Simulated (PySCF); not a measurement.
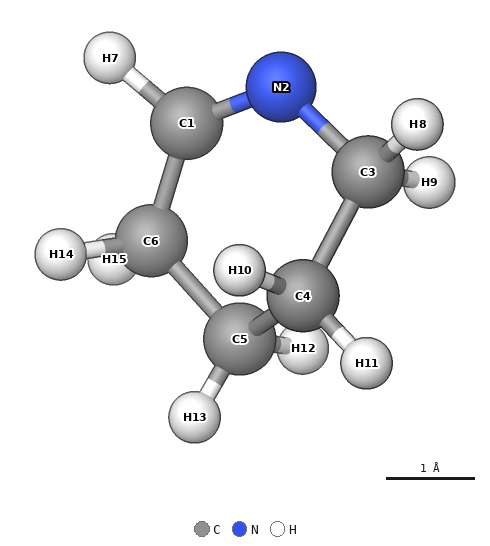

*The structure (ball-and-stick view, seen at a tilt; atoms are numbered from 1 in the order of the input).*

# C₅H₉N: NMR shielding calculation

System: C₅H₉N (1-piperideine).
Method: GIAO B3LYP/pcSseg-1 NMR shielding, non-relativistic, gas phase (PySCF 2.14.0).

The geometry comes from this level: GFN2-xTB, MD frame at 2304 fs, 500 K. Figures and captions count atoms from 1; the log counts them from 0 in places.

Log
```
coarse grid: 12072 points
cycle   1  E = -250.5294519461  dE =  5.504e-01  |g| = 4.204e-01  |ddm| = 3.366e+00
cycle   2  E = -250.4712238814  dE =  5.823e-02  |g| = 6.603e-01  |ddm| = 1.236e+00
cycle   3  E = -250.5739593737  dE = -1.027e-01  |g| = 1.376e-01  |ddm| = 7.916e-01
cycle   4  E = -250.5776040131  dE = -3.645e-03  |g| = 5.229e-02  |ddm| = 1.300e-01
cycle   5  E = -250.5782325681  dE = -6.286e-04  |g| = 6.753e-03  |ddm| = 5.062e-02
cycle   6  E = -250.5782421182  dE = -9.550e-06  |g| = 1.509e-03  |ddm| = 7.330e-03
final grid: 115384 points
cycle   7  E = -250.6273781573  dE = -3.147e-05  |g| = 5.181e-03  |ddm| = 2.463e-02
cycle   8  E = -250.6273733591  dE =  4.798e-06  |g| = 6.773e-03  |ddm| = 1.064e-02
cycle   9  E = -250.6273849825  dE = -1.162e-05  |g| = 7.510e-04  |ddm| = 6.358e-03
cycle  10  E = -250.6273850658  dE = -8.334e-08  |g| = 4.771e-04  |ddm| = 9.349e-04
cycle  11  E = -250.6273851145  dE = -4.864e-08  |g| = 4.378e-05  |ddm| = 3.955e-04
cycle  12  E = -250.6273851148  dE = -3.565e-10  |g| = 1.992e-05  |ddm| = 5.691e-05
```

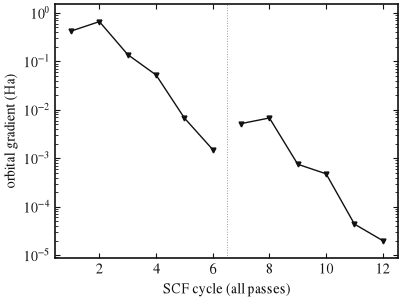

*Convergence of the self-consistent field: orbital gradient against the SCF cycle. The dotted line marks the change from a coarse to the final integration grid.*

The first 6 cycles use a coarse grid, the final grid takes over at cycle 7, and the field converges after 12 cycles in all.

```
converged SCF energy = -250.6273851148

GIAO shielding tensors (ppm)
atom      isotropic    diamagn.    paramagn.     s11        s22        s33       span
  0 C       11.557     252.582    -241.024   -106.703     28.205    113.169    219.871
  1 N     -133.097     327.620    -460.717   -499.512   -151.727    251.949    751.461
  2 C      120.941     247.796    -126.855    104.031    116.957    141.834     37.803
  3 C      146.054     245.543     -99.489    134.867    145.478    157.817     22.949
  4 C      158.234     247.552     -89.319    146.362    159.521    168.819     22.457
  5 C      140.944     252.816    -111.873    111.574    138.424    172.833     61.259
  6 H       23.022      27.736      -4.715     20.026     21.828     27.211      7.185
  7 H       26.695      27.640      -0.945     23.012     25.684     31.389      8.377
  8 H       28.345      29.609      -1.264     26.475     26.888     31.672      5.197
  9 H       29.871      31.158      -1.287     26.503     28.225     34.885      8.382
 10 H       29.301      28.050       1.252     25.503     27.367     35.035      9.532
 11 H       30.568      31.178      -0.610     27.129     28.729     35.846      8.716
 12 H       31.464      33.314      -1.850     27.278     29.609     37.506     10.228
 13 H       28.065      32.562      -4.497     25.421     26.323     32.450      7.029
 14 H       27.318      29.355      -2.036     23.795     25.932     32.228      8.433
```

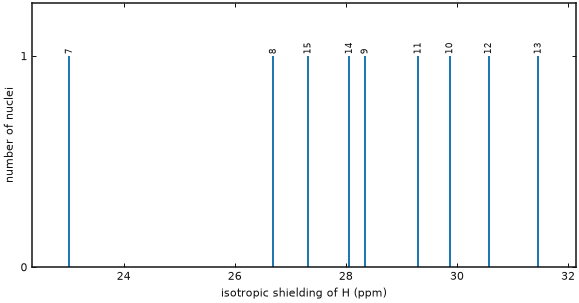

*Isotropic shieldings of the hydrogen nuclei in this fixed geometry, labelled by atom number; shielding grows to the right, so chemical shift grows to the left.*

The least shielded is H7 (23.0 ppm), the most shielded H13 (31.5 ppm).

This output came from the following input.

Input
```
{"job": {"kind": "nmr", "xc": "B3LYP", "basis": "pcSseg-1", "pop": false}, "charge": 0, "multiplicity": 1}
C      0.252197     1.153632     1.366920
N     -0.759387     1.518386     2.056476
C     -1.916230     0.624823     2.191527
C     -1.944215    -0.395472     0.934935
C     -0.582352    -1.180321     0.877416
C      0.480803    -0.083034     0.699926
H      1.057513     1.940189     1.070700
H     -2.779230     1.298506     2.409529
H     -1.741024     0.079500     3.097953
H     -2.057057     0.301479     0.082009
H     -2.807771    -1.101159     1.003455
H     -0.423428    -1.715739     1.800853
H     -0.486289    -1.858201     0.105886
H      0.706293     0.162311    -0.402760
H      1.533047    -0.584199     0.849937
```

The first line tells a small driver script what to run in PySCF; the rest is the geometry in Å.

Launched with:
```bash
OMP_NUM_THREADS=1 python <driver script> task.json out
```

Key numbers

- outcome: converged
- total energy: −250.627385 hartree
- HOMO: −6.41 eV
- LUMO: −0.25 eV
- dipole moment: 2.41 D
- isotropic shielding, C: 11.6 to 158.2 ppm
- isotropic shielding, N: −133.1 ppm
- isotropic shielding, H: 23.0 to 31.5 ppm
- hardware: 1 CPU thread, shared host
- wall time: 12 s
- peak memory: 0.75 GiB

Hardware used: one thread of Arm Neoverse V1. The machine was shared with other jobs.
